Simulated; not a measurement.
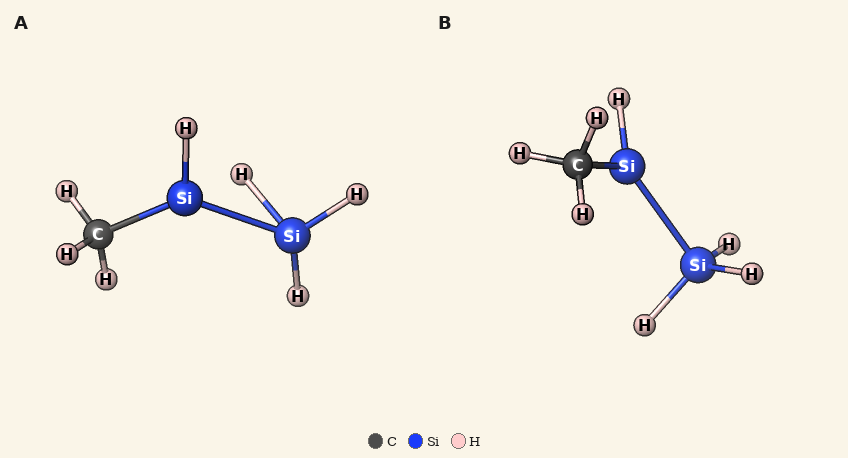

2 stationary structures of one formula. State: charge +1, singlet. Geometries: PBE0-D4/def2-TZVP. Electronic energies: RHF-CCSD(T) (frozen core)/def2-TZVPP, without zero-point energy. No frequency run is at hand to confirm each as a minimum.

Question: Rank them by energy, lowest first.

Answer: B is lowest; A lies 13.3 kJ/mol above it.

Give E(B) − E(A) in kJ/mol at these levels too: PBE0-D4/def2-TZVP; B3LYP-D4/def2-TZVPP; ωB97M-V/def2-TZVPP; r2SCAN-D4/def2-TZVPP; RHF-CCSD(T) (frozen core)/def2-TZVPP; PBE0-D4/def2-TZVPP; PBE-D4/def2-TZVPP.

```tsv
level	E(B) − E(A) (kJ/mol)
PBE0-D4/def2-TZVP	−8.4
B3LYP-D4/def2-TZVPP	−16.9
ωB97M-V/def2-TZVPP	−11.6
r2SCAN-D4/def2-TZVPP	−5.2
RHF-CCSD(T) (frozen core)/def2-TZVPP	−13.3
PBE0-D4/def2-TZVPP	−8.3
PBE-D4/def2-TZVPP	−5.3
```

Timing: 14 timed runs behind this (inputs of 10 atoms) took 2.1 to 46 s of wall time each (median 4.1 s), on 2 threads of Arm Neoverse V2. The hosts were shared, and the program was a development build.
